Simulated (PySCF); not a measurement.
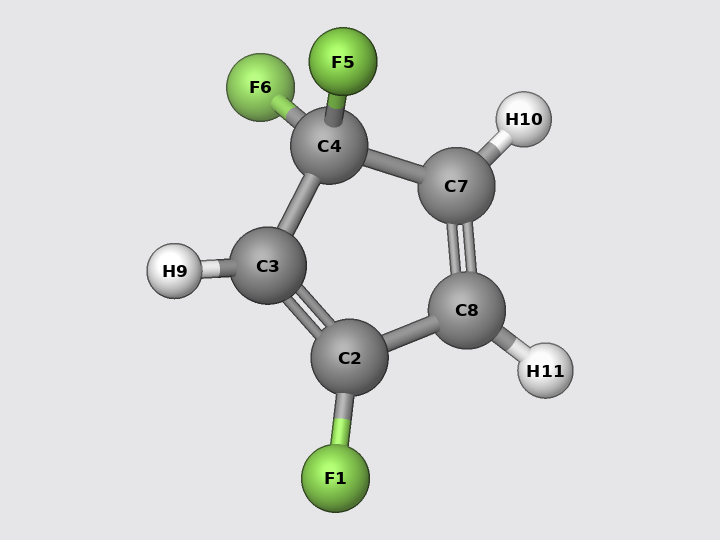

Computed geometry: PBE0-D3(BJ)/def2-SVP optimisation. No frequency run is at hand to confirm it as a minimum. Level of theory: delta-SCF UKS PBE0, pcX-2 on the ionised atom, pcseg-1 elsewhere, spin-free X2C (PySCF 2.14.0).

Give the core-electron binding energies (to vacuum) of F1 1s, C2 1s, C3 1s, C4 1s, F5 1s, C7 1s, C8 1s.

```json
{"atom": "F1", "level": "1s", "binding energy (eV)": "693.1"}
{"atom": "C2", "level": "1s", "binding energy (eV)": "293.3"}
{"atom": "C3", "level": "1s", "binding energy (eV)": "290.4"}
{"atom": "C4", "level": "1s", "binding energy (eV)": "295.6"}
{"atom": "F5", "level": "1s", "binding energy (eV)": "692.3"}
{"atom": "C7", "level": "1s", "binding energy (eV)": "290.7"}
{"atom": "C8", "level": "1s", "binding energy (eV)": "291.3"}
```

Time and hardware: the PySCF run behind this (11 atoms in its input) needed 74 s of wall time on one thread of Arm Neoverse V1, with a peak memory of 0.69 GiB. The host was shared, so the time is rough.
